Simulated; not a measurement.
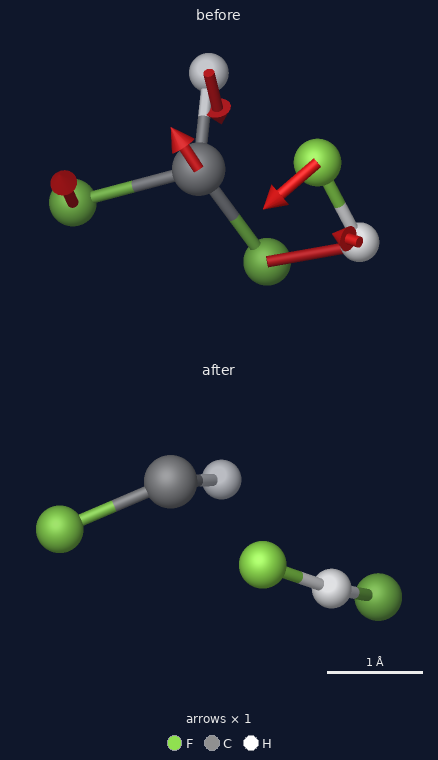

The structure of CH2F3 (multiplicity 2) before (top) and after (bottom) a constrained relaxation, at one scale. The red arrows give the displacements, at their true length.

A ball-and-stick model, seen at a tilt.

The reaction that was planned forms F1–H5 and breaks F1–C2 (atoms numbered from 1 in input order).

Theory: UKS PBE0-D4/def2-SVP. Settings: held fixed: the distance between atoms 1 (F) and 5 (H), the distance between atoms 1 (F) and 2 (C), counting from 1; force threshold 0.04 eV/Å; at most 150 steps.

Summarise the run.

The energy falls by 48.8 kcal/mol in 21 accepted moves (22 points after the start). The largest force component left free by the constraints goes from 1.2 to 0.0073 eV/Å. The line search rejected the trial step at point 18 of the run, counted from 0. The largest move after the best rigid fit is that of an F atom, 1.19 Å. By element the largest moves are F 1.19 Å, H 0.77 Å, C 0.54 Å. Among the contacts that change: C–F 1.401 → 2.633 Å, F–H 1.457 → 1.030 Å, C–F 1.493 → 1.273 Å, C–H 1.086 → 1.103 Å. New bonds form, among them: F–H (1.46 → 1.03 Å). Bonds break, among them: C–F (1.40 → 2.63 Å). Among the angles between lasting bonds that change: F–C–H 99.8° → 120.7°.

Timing: the PBE0-D4/def2-SVP run behind this (6 atoms in its input) needed 20 s of wall time on 4 threads of Arm Neoverse V1. Command: `dft run in.yaml --threads 4 --pin off --events-out ev --progress --plain --max-ram 9574MiB`. The host was shared with other jobs. The program was a development build.
